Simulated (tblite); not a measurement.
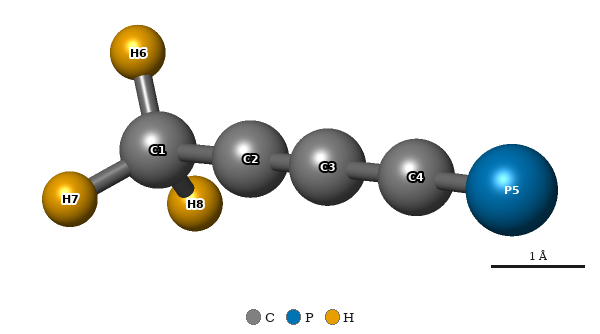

**Figure 1.** The structure (ball-and-stick view, seen at a tilt; atoms are numbered from 1 in the order of the input).

**Polarizability calculation of C4H3P**

C4H3P, SMILES CC#CC#P, computed with GFN1-xTB, R-SCC, GBe solvent (tblite 0.8.0).

**Input file (job.py)**
```python
import json
import numpy as np
from tblite.interface import Calculator
from tblite.library import ffi
from rdkit import Chem
from rdkit.Chem import AllChem

mol = Chem.AddHs(Chem.MolFromSmiles('CC#CC#P'))
AllChem.EmbedMolecule(mol, randomSeed=7188)
symbols = [a.GetSymbol() for a in mol.GetAtoms()]
numbers = np.array([a.GetAtomicNum() for a in mol.GetAtoms()])
positions = mol.GetConformer().GetPositions() / 0.529177210903

def dipole(field):
    calc = Calculator("GFN1-xTB", numbers, positions, charge=0, uhf=0)
    calc.set("verbosity", 0)
    calc.set("accuracy", 0.01)
    calc.add("gbe-solvation", 24.5, "p16")
    calc.add("electric-field", ffi.new("double[3]", list(field)))
    return calc.singlepoint()

F = 0.002  # field step, atomic units
wfn = dipole([0.0, 0.0, 0.0])
alpha = np.array([(dipole(F * v).get('dipole') - dipole(-F * v).get('dipole')) / (2 * F) for v in np.eye(3)])
print(f"E = {wfn.get('energy'):.8f} Eh")
print("polarizability tensor (bohr^3)")
for row in alpha:
    print("".join(f"{v:12.4f}" for v in row))
w = np.linalg.eigvalsh((alpha + alpha.T) / 2)
print("principal values", np.round(w, 3), " isotropic %.3f" % w.mean())
out = {k: np.asarray(wfn.get(k)).tolist() for k in ("energy", "gradient", "charges", "dipole", "orbital-energies", "orbital-occupations")}
out.update(symbols=symbols, positions=(positions * 0.529177210903).tolist(), alpha=alpha.tolist())
json.dump(out, open("results.json", "w"))
```

Machine: 1 thread of Intel Xeon (Granite Rapids), 64 GiB of memory available, shared host.

Launched with:
```bash
python job.py
```

**The program's output**
```
[17:56:56] UFFTYPER: Warning: hybridization set to SP3 for atom 4
E = -12.56406734 Eh
polarizability tensor (bohr^3)
    148.4894      6.6645      0.9278
      6.6609     33.7635      0.2870
      0.9270      0.2870     33.5907
principal values [ 33.226  33.735 148.883]  isotropic 71.948
```

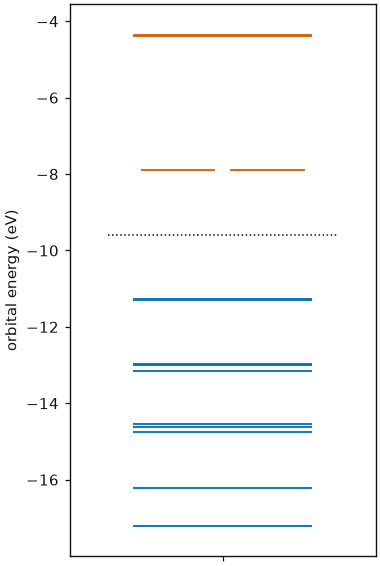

**Figure 2.** Orbital energies near the frontier; the dotted line parts filled from empty levels, and levels within 0.02 eV of each other stand side by side. Highest filled −11.28 eV, lowest empty −7.90 eV, 3.38 eV apart.

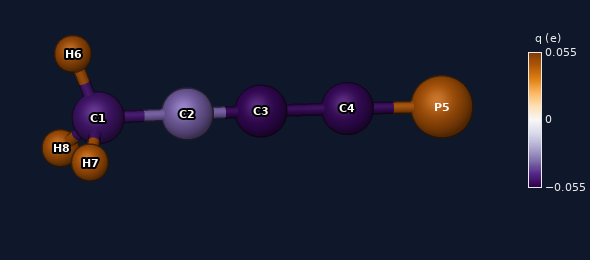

**Figure 3.** Mulliken charges, as the colour of each atom (ball-and-stick view, seen at a tilt; atoms are numbered from 1 in the order of the input). By element: C −0.05 to −0.04, P +0.05 and H +0.05 e.

**Key numbers**

| quantity | value |
| --- | --- |
| outcome | converged |
| total energy | −12.564067 hartree |
| basis functions | 31 |
| largest force | 3.009 eV/Å |
| HOMO | −11.28 eV |
| LUMO | −7.90 eV |
| dipole moment | 0.40 D |
| peak memory | 0.11 GiB |

Run time: the tblite run behind this (8 atoms in its input) took 0.2 s of wall time on one thread of Intel Xeon 6975P-C (Granite Rapids). The machine was shared with other jobs.
